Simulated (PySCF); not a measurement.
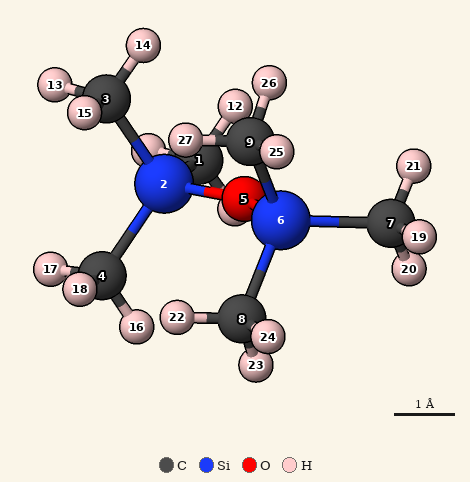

The input geometry (ball-and-stick view, seen at a tilt; atoms are numbered from 1 in the order of the input). Bond lengths as drawn: C–H 1.10 Å, C–Si 1.87 to 1.88 Å and O–Si 1.67 Å.

## Run report: C6H18OSi2, excited-state calculation

C6H18OSi2 (hexamethyldisiloxane), computed with TDDFT CAM-B3LYP/def2-SVPD, vertical, gas phase, core orbitals frozen in the response (PySCF 2.14.0).

The geometry comes from this level: PBE0-D3(BJ)/def2-SVP.

The input:
```
{"job": {"kind": "uv", "xc": "CAM-B3LYP", "basis": "def2-SVPD", "nstates": 6, "ntriplets": 0}, "charge": 0, "multiplicity": 1}
C     -2.571815     0.627753    -1.684251
Si    -1.588908     0.163710    -0.161062
C     -1.842107     1.431876     1.200010
C     -2.084835    -1.541547     0.446350
O      0.016760     0.142217    -0.602014
Si     1.594329    -0.092664    -0.122656
C      2.669068     0.155920    -1.634005
C      1.786369    -1.836884     0.544834
C      2.031549     1.156237     1.208974
H     -3.653090     0.638758    -1.473625
H     -2.389867    -0.091547    -2.498024
H     -2.284452     1.626909    -2.047233
H     -2.906897     1.517548     1.470443
H     -1.492916     2.426102     0.879280
H     -1.286152     1.157028     2.110378
H     -1.871174    -2.306373    -0.316837
H     -3.161421    -1.584503     0.677266
H     -1.534427    -1.815253     1.360468
H      3.735236     0.021527    -1.391029
H      2.405789    -0.563658    -2.424881
H      2.537676     1.169729    -2.043447
H      1.174907    -1.988656     1.448436
H      1.470599    -2.580034    -0.204336
H      2.834892    -2.047743     0.810189
H      3.090436     1.071185     1.501776
H      1.859492     2.184830     0.854631
H      1.420507     1.005063     2.112993
```

The first line tells a small driver script what to run in PySCF; the rest is the geometry in Å.

Launched with:
```bash
OMP_NUM_THREADS=1 python <driver script> task.json out
```

The program's output:
```
coarse grid: 22016 points
cycle   1  E = -892.9938585457  dE =  5.088e-01  |g| = 8.711e-01  |ddm| = 1.233e+01
cycle   2  E = -892.9231940044  dE =  7.066e-02  |g| = 1.094e+00  |ddm| = 2.991e+00
cycle   3  E = -893.1513791530  dE = -2.282e-01  |g| = 1.473e-01  |ddm| = 1.695e+00
cycle   4  E = -893.1557693464  dE = -4.390e-03  |g| = 3.499e-02  |ddm| = 2.921e-01
cycle   5  E = -893.1560900500  dE = -3.207e-04  |g| = 2.901e-03  |ddm| = 9.057e-02
cycle   6  E = -893.1560925168  dE = -2.467e-06  |g| = 9.160e-04  |ddm| = 2.222e-02
final grid: 199008 points
cycle   7  E = -893.2954887750  dE = -4.504e-05  |g| = 4.455e-03  |ddm| = 1.383e-01
cycle   8  E = -893.2954897613  dE = -9.863e-07  |g| = 4.183e-03  |ddm| = 2.146e-02
cycle   9  E = -893.2954939406  dE = -4.179e-06  |g| = 5.743e-04  |ddm| = 7.728e-03
cycle  10  E = -893.2954939958  dE = -5.522e-08  |g| = 2.237e-04  |ddm| = 1.317e-03
cycle  11  E = -893.2954940060  dE = -1.020e-08  |g| = 1.973e-05  |ddm| = 5.487e-04
cycle  12  E = -893.2954940061  dE = -1.451e-10  |g| = 6.207e-06  |ddm| = 9.590e-05
```

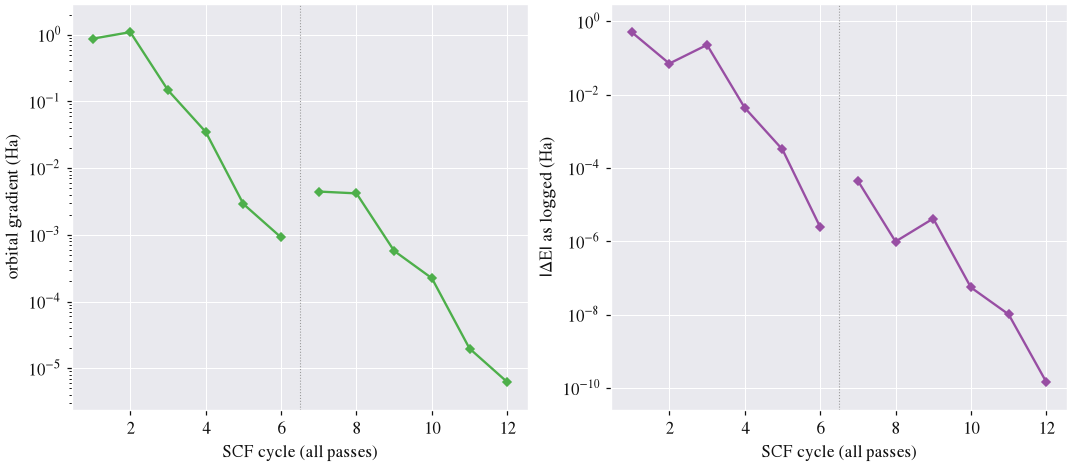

Convergence of the self-consistent field: orbital gradient and size of the energy change against the SCF cycle. The dotted line marks the change from a coarse to the final integration grid. The first 6 cycles use a coarse grid, the final grid takes over at cycle 7, and the field converges after 12 cycles in all.

```
converged SCF energy = -893.2954940061

Static polarisability (au): isotropic 124.569, principal 121.038 122.542 130.127

Singlet excitations
state   eV       nm        f      main configurations
  1   7.4937    165.5   0.09112   H->L 0.89
  2   7.5958    163.2   0.08974   H-1->L 0.85
  3   7.9720    155.5   0.00001   H-3->L 0.52, H->L+1 0.39
  4   7.9777    155.4   0.01292   H-2->L 0.49, H-1->L+1 0.43
  5   8.4448    146.8   0.01464   H->L+3 0.62, H->L+9 0.09
  6   8.5463    145.1   0.01149   H->L+2 0.51, H-1->L+3 0.27
```

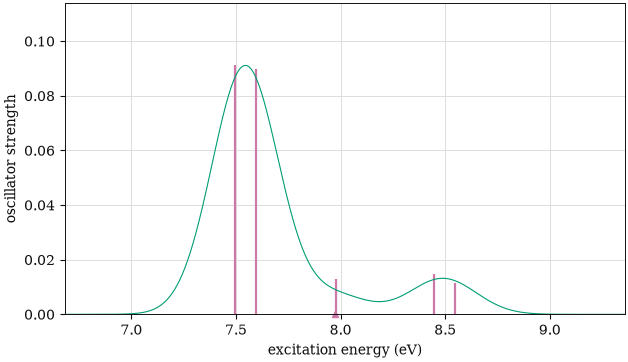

Computed excitations as sticks (degenerate states added up, dark ones marked on the axis), with a Gaussian envelope of 0.35 eV full width at half maximum, scaled to the tallest. Of the 6 states the lowest lies at 7.49 eV (f = 0.091); the strongest line is at 7.49 eV, or 165 nm (f = 0.091).

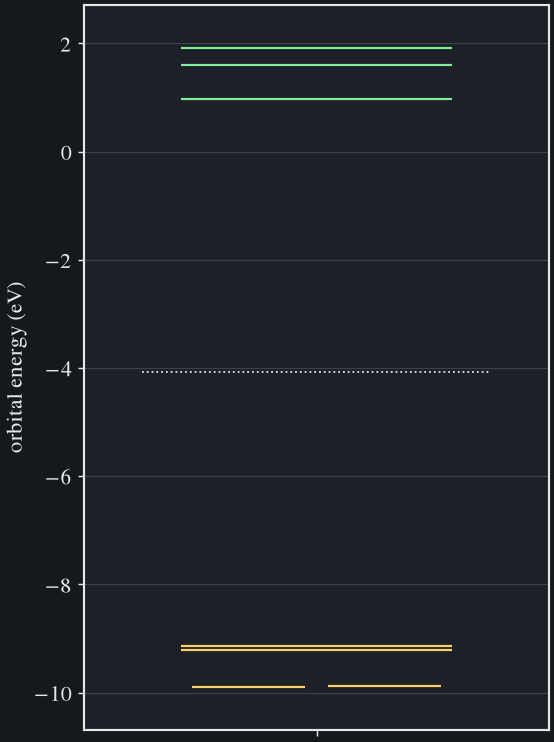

Orbital energies near the frontier; the dotted line parts filled from empty levels, and levels within 0.02 eV of each other stand side by side. Highest filled −9.14 eV, lowest empty 0.98 eV, 10.12 eV apart.

Summary:

```json
{"quantity": "outcome", "value": "converged"}
{"quantity": "total energy", "value": "−893.295494 hartree"}
{"quantity": "HOMO", "value": "−9.14 eV"}
{"quantity": "LUMO", "value": "0.98 eV"}
{"quantity": "dipole moment", "value": "0.53 D"}
{"quantity": "mean polarisability", "value": "124.57 a.u."}
{"quantity": "lowest excitation", "value": "7.49 eV"}
{"quantity": "hardware", "value": "1 CPU thread, shared host"}
{"quantity": "wall time", "value": "4.3 min"}
{"quantity": "peak memory", "value": "2.2 GiB"}
```

Hardware: one thread of Arm Neoverse N1. The machine was shared with other jobs.
